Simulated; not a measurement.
# Bands of 1T-PbCl₂ monolayer along high-symmetry lines

1T-PbCl₂ monolayer; a = 4.367 Å in the plane. The plot shows bands calculated with the PBE functional (a plane-wave cutoff of 420 eV and 18 × 18 × 1 k-points). Zero is the top of the valence band.

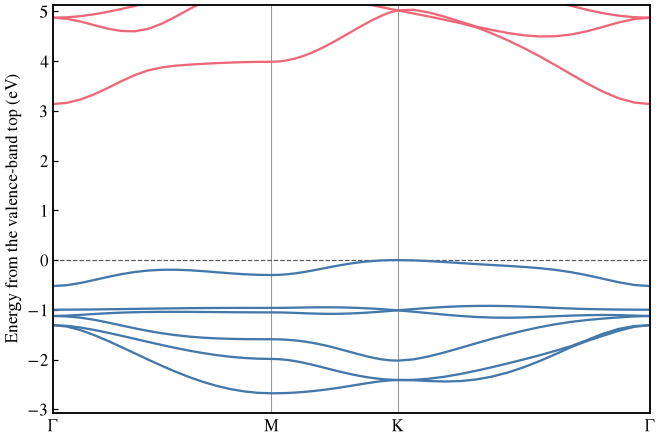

On the lines shown, the highest filled state is at K, the lowest empty one at Γ. The gap between them is 3.14 eV and indirect; the smallest vertical gap is 3.66 eV, at Γ. The uppermost valence band stands alone and spans 0.5 eV. A gap of 0.4 eV parts them from the next set. PBE as a rule gives too small a gap, so the measured one is probably larger. Spin–orbit coupling is left out.

| point | highest filled (eV) | lowest empty (eV) | difference (eV) |
| --- | --- | --- | --- |
| Γ | −0.52 | 3.14 | 3.66 |
| M | −0.30 | 3.99 | 4.29 |
| K | 0.00 | 5.02 | 5.02 |

Run time: 24 s on 2 threads of Arm Neoverse V2, shared host (SCF, bands and DOS, PBE-D4, PbCl2, 3 atoms, k-mesh 18×18×1, cutoff 420 eV).
